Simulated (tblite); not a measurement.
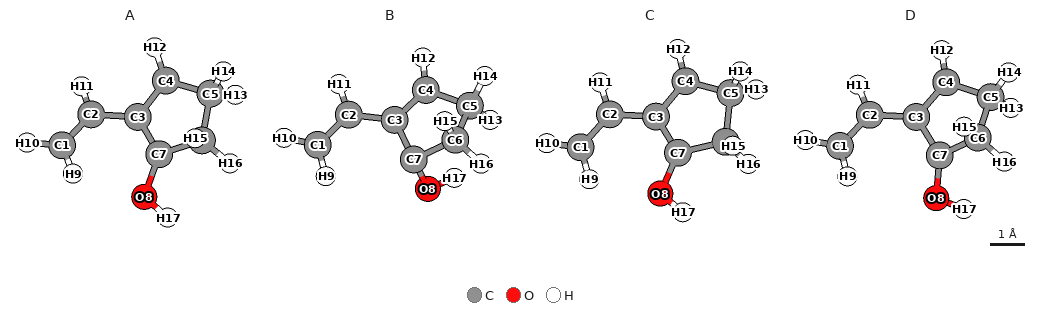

4 geometries from one relaxation of C₇H₉O (multiplicity 2), in shuffled order. A ball-and-stick model, seen at a tilt.

Level of theory: GFN2-xTB geometry optimisation, gas phase in tblite. 

Order the frames from highest to lowest energy.

Answer. B, D, A, C. They are steps 0, 15, 31, 107, at +39.7 kcal/mol, +17.4 kcal/mol, +3.91 kcal/mol relative to the last. The largest move after the best rigid fit is that of H17, 2.38 Å. By element the largest moves are H 2.38 Å, O 1.33 Å, C 0.62 Å. Near-neighbour distances that change, for instance: C3–C7 1.495 → 1.392 Å, C3–C4 1.321 → 1.387 Å, C6–H15 1.128 → 1.096 Å, O8–H17 0.994 → 0.964 Å. Bond angles that change, for instance: C3–C7–O8 107.2° → 126.7°, C6–C7–O8 107.0° → 122.0°, C3–C7–C6 101.5° → 111.3°. Over 107 geometry steps the energy falls by 39.7 kcal/mol. Cost: 0.66 s on 1 thread of Arm Neoverse V1, on a shared host.
